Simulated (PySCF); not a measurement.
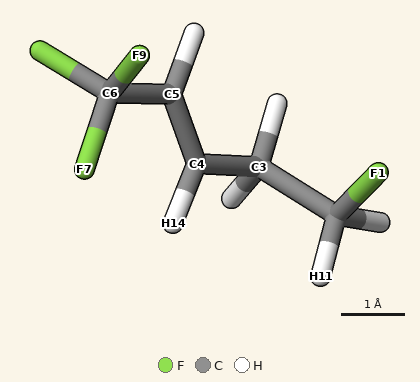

Figure 1. The structure as given in the input (stick view, seen at an oblique angle; atoms are numbered from 1 in the order of the input).

## NMR shielding calculation, with input and output: C₅H₆F₄

- system: C₅H₆F₄
- method: GIAO KT3/STO-3G NMR shielding, non-relativistic, gas phase (PySCF 2.14.0)

The geometry comes from this level: GFN2-xTB. Figures and captions count atoms from 1; the log counts them from 0 in places.

## Input
```
{"job": {"kind": "nmr", "xc": "KT3", "basis": "STO-3G", "pop": true}, "charge": 0, "multiplicity": 1}
F     -2.240731     1.215153     0.247174
C     -2.238116     0.220415    -0.696202
C     -1.176727    -0.823736    -0.352149
C      0.193016    -0.246566    -0.477984
C      1.040705    -0.119607     0.529682
C      2.405905     0.468249     0.377182
F      2.664719     0.906647    -0.862995
F      3.370672    -0.426752     0.670661
F      2.604736     1.510245     1.201972
H     -3.240143    -0.219945    -0.692416
H     -2.039172     0.699183    -1.660570
H     -1.286197    -1.655148    -1.051363
H     -1.346967    -1.184659     0.662781
H      0.468958     0.100706    -1.465373
H      0.814928    -0.436197     1.536377
```

The first line tells a small driver script what to run in PySCF; the rest is the geometry in Å.

Hardware: 1 CPU thread, shared host.

Command:
```bash
OMP_NUM_THREADS=1 python <driver script> task.json out
```

## What the program printed
```
coarse grid: 13496 points
cycle   1  E = -593.0856621939  dE =  1.363e+00  |g| = 8.288e-01  |ddm| = 4.982e+00
cycle   2  E = -592.9239022235  dE =  1.618e-01  |g| = 1.162e+00  |ddm| = 2.608e+00
cycle   3  E = -593.3158361503  dE = -3.919e-01  |g| = 7.106e-02  |ddm| = 1.523e+00
cycle   4  E = -593.3166110766  dE = -7.749e-04  |g| = 5.542e-02  |ddm| = 1.689e-01
cycle   5  E = -593.3174083580  dE = -7.973e-04  |g| = 2.342e-02  |ddm| = 9.069e-02
cycle   6  E = -593.3175858964  dE = -1.775e-04  |g| = 3.060e-03  |ddm| = 3.358e-02
cycle   7  E = -593.3175891233  dE = -3.227e-06  |g| = 7.074e-04  |ddm| = 5.390e-03
final grid: 134688 points
cycle   8  E = -593.2753211669  dE =  5.890e-05  |g| = 2.746e-02  |ddm| = 7.317e-02
cycle   9  E = -593.2751902732  dE =  1.309e-04  |g| = 3.451e-02  |ddm| = 8.378e-02
cycle  10  E = -593.2755577805  dE = -3.675e-04  |g| = 1.532e-03  |ddm| = 4.566e-02
cycle  11  E = -593.2755584994  dE = -7.189e-07  |g| = 6.032e-04  |ddm| = 2.636e-03
cycle  12  E = -593.2755586105  dE = -1.112e-07  |g| = 1.162e-04  |ddm| = 9.107e-04
cycle  13  E = -593.2755586152  dE = -4.639e-09  |g| = 2.114e-05  |ddm| = 1.950e-04
cycle  14  E = -593.2755586153  dE = -1.608e-10  |g| = 4.163e-06  |ddm| = 3.970e-05
```

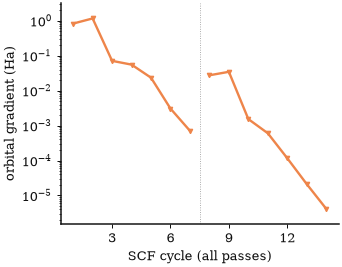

Figure 2. Convergence of the self-consistent field: orbital gradient against the SCF cycle. The dotted line marks the change from a coarse to the final integration grid. The first 7 cycles use a coarse grid, the final grid takes over at cycle 8, and the field converges after 14 cycles in all.

```
converged SCF energy = -593.2755586153

GIAO shielding tensors (ppm)
atom      isotropic    diamagn.    paramagn.     s11        s22        s33       span
  0 F      429.669     454.955     -25.286    383.029    443.720    462.259     79.230
  1 C      169.793     245.319     -75.526    140.047    159.421    209.910     69.863
  2 C      199.666     245.401     -45.734    187.704    200.982    210.313     22.608
  3 C      128.409     254.315    -125.906     52.835    126.462    205.931    153.096
  4 C      138.395     255.476    -117.081     65.859    147.997    201.330    135.472
  5 C      133.780     254.167    -120.387    108.353    146.335    146.652     38.299
  6 F      381.087     453.763     -72.676    341.836    386.336    415.090     73.254
  7 F      363.786     451.855     -88.069    322.453    379.411    389.494     67.041
  8 F      366.662     452.728     -86.066    324.776    380.976    394.233     69.457
  9 H       30.444      27.781       2.663     26.182     28.190     36.960     10.778
 10 H       30.590      30.113       0.476     26.500     29.208     36.061      9.561
 11 H       31.352      30.595       0.757     26.585     28.750     38.721     12.136
 12 H       31.041      32.121      -1.080     26.417     29.973     36.732     10.315
 13 H       27.766      33.327      -5.561     24.422     27.123     31.754      7.332
 14 H       28.063      33.461      -5.398     24.865     28.307     31.018      6.153
```

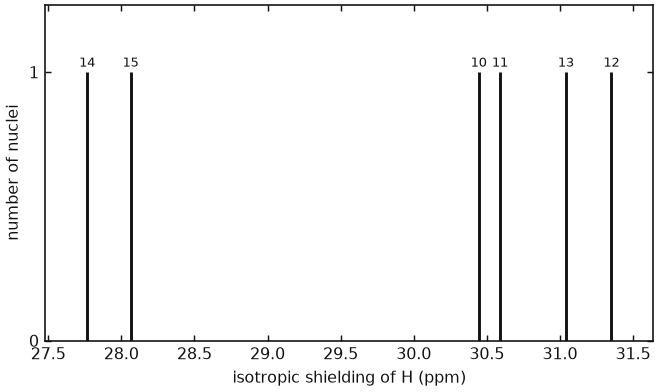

Figure 3. Isotropic shieldings of the hydrogen nuclei in this fixed geometry, labelled by atom number; shielding grows to the right, so chemical shift grows to the left. The least shielded is H14 (27.8 ppm), the most shielded H12 (31.4 ppm).

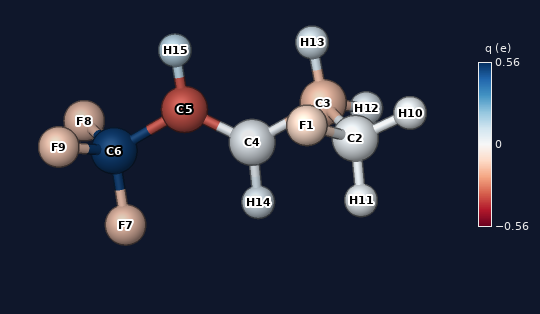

Figure 4. ESP-fitted charges, as the colour of each atom (ball-and-stick view, seen at a tilt; atoms are numbered from 1 in the order of the input). By element: F −0.15 to −0.10, C −0.35 to +0.53 and H +0.04 to +0.14 e.

## Results in brief

- outcome: converged
- total energy: −593.275559 hartree
- HOMO: −3.82 eV
- LUMO: 1.45 eV
- dipole moment: 1.87 D
- isotropic shielding, F: 363.8 to 429.7 ppm
- isotropic shielding, C: 128.4 to 199.7 ppm
- isotropic shielding, H: 27.8 to 31.4 ppm
- wall time: 8.8 s
- peak memory: 0.38 GiB

## Notes

Settings chosen away from the usual ones: KT3/STO-3G.

Hardware: one thread of AMD EPYC 7B13. The machine was shared with other jobs.
